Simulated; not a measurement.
System: a (110) slab cut from TlI (Pm-3m), ended by TlI planes, 8 atoms in the cell.

```
Tl I
1.0
     4.28610    0.00000    0.00000
     0.00000    6.06146    0.00000
     0.00000    0.00000   24.09219
Tl I
4 4
Direct
  0.00000 0.50000 0.31863
  0.00000 0.00000 0.43105
  0.00000 0.50000 0.56895
  0.00000 0.00000 0.68137
  0.50000 0.00000 0.31239
  0.50000 0.50000 0.43489
  0.50000 0.00000 0.56511
  0.50000 0.50000 0.68761
```

Level of theory: DFT PBE, spin-orbit coupling, plane waves, PAW, 6×5×1 k mesh, 420 eV cutoff, Gaussian smearing of 0.05 eV.

What will the band structure look like? The path is X–Γ–Y–S–Γ.

The material is gapped. The gap along this path is 1.24 eV and indirect, from the valence-band top at Y to the conduction-band bottom at X; the smallest direct gap is 1.52 eV, at X. The top valence band spans 0.5 eV and the lowest conduction band 1.7 eV. The direct gaps are 3.19 eV at S, 3.06 eV at Γ and 1.52 eV at X.

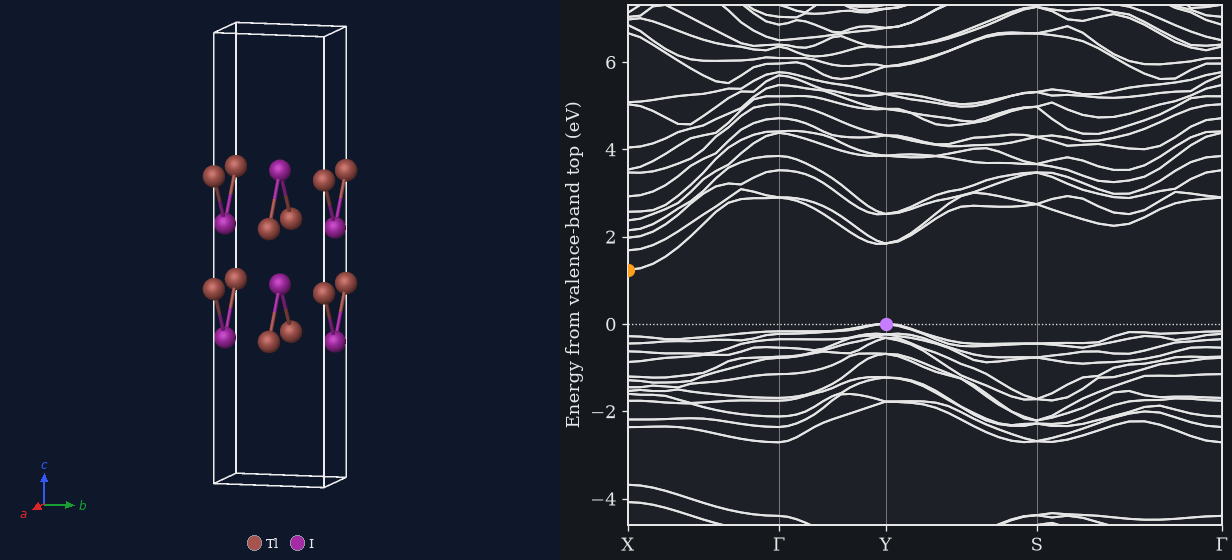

Band structure, beside the structure. Energies are counted from the top of the valence band.

The PBE single point with spin-orbit coupling behind this (8 atoms in its input) needed 33 min (wall time) on 2 threads of Arm Neoverse V1, with a peak memory of 4.6 GiB. Command: `dft run input.yaml --threads 2 --pin off --max-ram 5632MiB --backend cpu --events-out ev --progress --plain --runs-dir out`. The host was shared, and the program was a development build.
